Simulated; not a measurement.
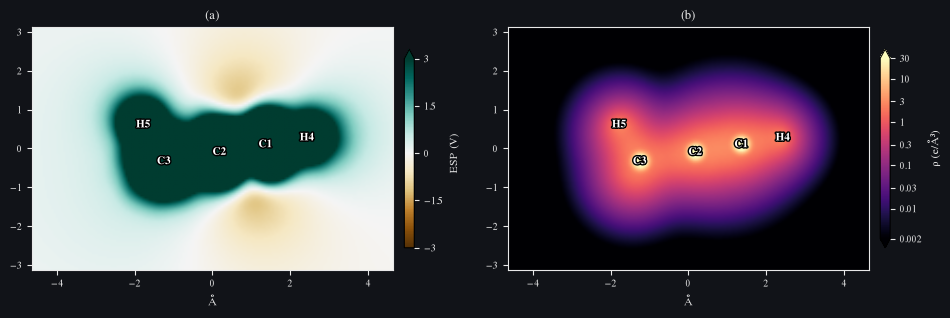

C3H4. (a) electrostatic potential; (b) total electron density on the plane of atoms C2, C3 and H5.

Computed with an electronic-structure code, RKS PBE0-D4/def2-TZVP.

Input file:

```
crystal:
  periodic: [false, false, false]
  atoms:
    - { symbol: C, position_ang: [-1.3233, -0.7081, -0.7827] }
    - { symbol: C, position_ang: [-0.4167, -0.2043, -0.2394] }
    - { symbol: C, position_ang: [0.7227, 0.3629, 0.4253] }
    - { symbol: H, position_ang: [-2.1486, -1.0624, -1.2917] }
    - { symbol: H, position_ang: [-0.49131, 0.88274, -0.2097] }
    - { symbol: H, position_ang: [0.4624, 0.8839, 1.3622] }
    - { symbol: H, position_ang: [1.4994, -0.4222, 0.6991] }
basis:
  gaussian: { orbitals: def2-TZVP }
hamiltonian:
  xc: pbe0
  dispersion: d4
relax:
  f_tol: 0.02
  max_steps: 50
output:
  orbitals: {}
```

Run with:

```sh
dft run input.yaml --threads 2 --pin off --max-ram 3072MiB --backend cpu --events-out ev --progress --plain --runs-dir out
```

The fields are those of the run's last geometry, not of the input's.

> Interpret the plot.

The section cuts through C and H sites. C–C (1.20 Å): the density is about 2.9 e/Å³ at the midpoint. C–H (1.06 Å): ρ at the midpoint is about 2.1 e/Å³. Outside the dense part of the molecule the potential is most negative (−1.1 V) near C1.

Timing: the PBE0-D4/def2-TZVP relaxation behind this (7 atoms in its input) took 18 s (wall time) on 2 threads of Intel Xeon at 2.8 GHz (Skylake/Cascade Lake), with a peak memory of 0.19 GiB. The host was shared, and the program was a development build.
